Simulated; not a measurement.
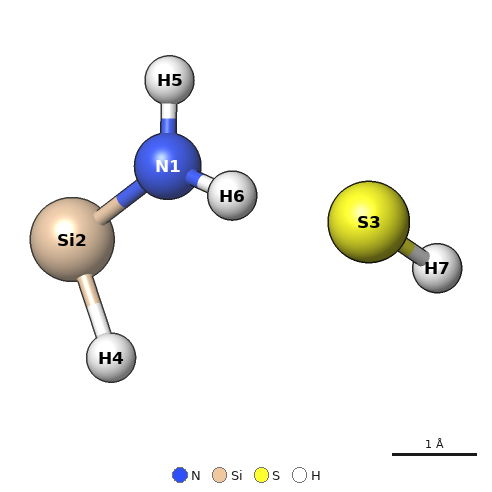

The species has charge −1 and is a spin singlet. The computed structure is the end point of a PBE-D4/def2-SVPD optimisation. No frequency run is at hand to confirm it as a minimum.

### Describe the coordination of atom 2.

Si2 has 2 neighbours (N1 at 1.72, H4 at 1.56 Å); the arrangement is bent.

### What is the geometry at N1?

N1 has 3 neighbours (Si2 at 1.72, H5 at 1.02, H6 at 1.07 Å); the arrangement is trigonal planar.

The calculation behind this (7 atoms in its input) took 44 s (wall time) on 2 threads of Arm Neoverse V2. The host was shared, and the program was a development build.
